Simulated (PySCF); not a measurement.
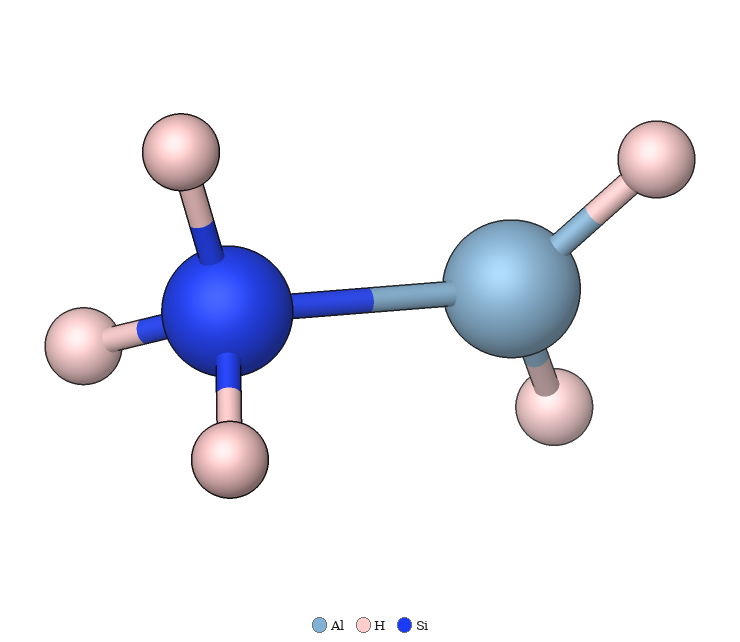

Computed geometry: PBE0-D4/def2-TZVP optimisation. No frequency run is at hand to confirm it as a minimum. Level of theory: CCSD(T)/CBS estimate, frozen core: MP2 correlation extrapolated from def2-TZVPP and def2-QZVPP, CCSD(T) minus MP2 from the smaller set (PySCF 2.14.0).

Question: Give the T1 diagnostic at this level.

Answer: 0.012.
